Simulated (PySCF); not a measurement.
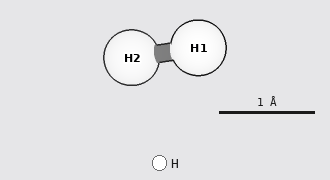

**Figure 1.** The input geometry of the first run (ball-and-stick view, seen at a tilt; atoms are numbered from 1 in the order of the input). Bond lengths as drawn: H–H 0.75 Å.

# What a change does: single-point calculation on H2

System: H2.
Method of the first run: RKS PBE0-D4/def2-TZVPP, density fitting (PySCF 2.14.0).

The geometry comes from this level: PBE0-D4/def2-TZVP. Text and figures count atoms from 1; the logs count them from 0 in places.

**Input, the first run**
```python
import json, numpy as np
from pyscf import gto, scf, dft, mp, cc
EV, BOHR = 27.211386245988, 0.529177210903
mol = gto.M(atom="""
H -0.982510 -2.055619 -2.995613
H -0.500047 -1.549776 -2.735613
""", basis="def2-tzvpp", charge=0, spin=0, max_memory=8670, verbose=0)
def mean_field(mol, dm=None):
    mf = dft.RKS(mol, xc="pbe0").density_fit()
    mf.conv_tol = 1e-9; mf.grids.level = 4
    mf.kernel(dm0=dm)
    if not mf.converged: mf = mf.newton().run(mf.mo_coeff, mf.mo_occ)
    assert mf.converged
    return mf
def d4(mol):
    from pyscf.dispersion.dftd4 import DFTD4Dispersion
    real = gto.M(atom=[(mol.atom_pure_symbol(i), mol.atom_coord(i)) for i in range(2)], unit='B', charge=mol.charge, spin=None, basis='def2-svp', verbose=0)
    r = DFTD4Dispersion(real, xc="pbe0", atm=True).get_dispersion(grad=True); return r["energy"], r["gradient"]
def energy_and_gradient(mol, dm=None):
    mf = mean_field(mol, dm); e, g = d4(mol)
    return mf, (mf.e_tot + e) * EV, (mf.nuc_grad_method().kernel()[:2] + g) * EV / BOHR
out = {}
mf = mean_field(mol); e = d4(mol)[0]
out.update(energy=(mf.e_tot + e) * EV, converged=True, dispersion=e * EV)
out['s2'] = mf.spin_square()[0]; out['nelec'] = mol.nelec
print(f"Total energy {out['energy']:.6f} eV, <S^2> {out['s2']:.4f}")
json.dump(out, open("out.json", "w"), default=float)
```

Launched with:
```bash
OMP_NUM_THREADS=4 python run.py
```

Hardware: 4 threads of Arm Neoverse V1, 23 GiB of memory available, shared host.

**Output (the first run)**
```
Total energy -31.798209 eV, <S^2> 0.0000
```

For the second run the input was changed thus:
```diff
-    mf = dft.RKS(mol, xc="pbe0").density_fit()
+    mf = dft.RKS(mol, xc="pbe").density_fit()
-    r = DFTD4Dispersion(real, xc="pbe0", atm=True).get_dispersion(grad=True); return r["energy"], r["gradient"]
+    r = DFTD4Dispersion(real, xc="pbe", atm=True).get_dispersion(grad=True); return r["energy"], r["gradient"]
```

What does this change do to the results?

The total energies belong to different models, so their difference says nothing on which is more stable or more accurate. The functional changes from PBE0 to PBE.

**Output (the second run)**
```
Total energy -31.737562 eV, <S^2> 0.0000
```

**The two runs side by side**

| quantity | the first run | the second run |
| --- | --- | --- |
| outcome | converged | converged |
| total energy (hartree) | −1.168563 | −1.166334 |
| basis functions | 28 | 28 |
| wall time (shared host) | 0.8 s | 0.8 s |
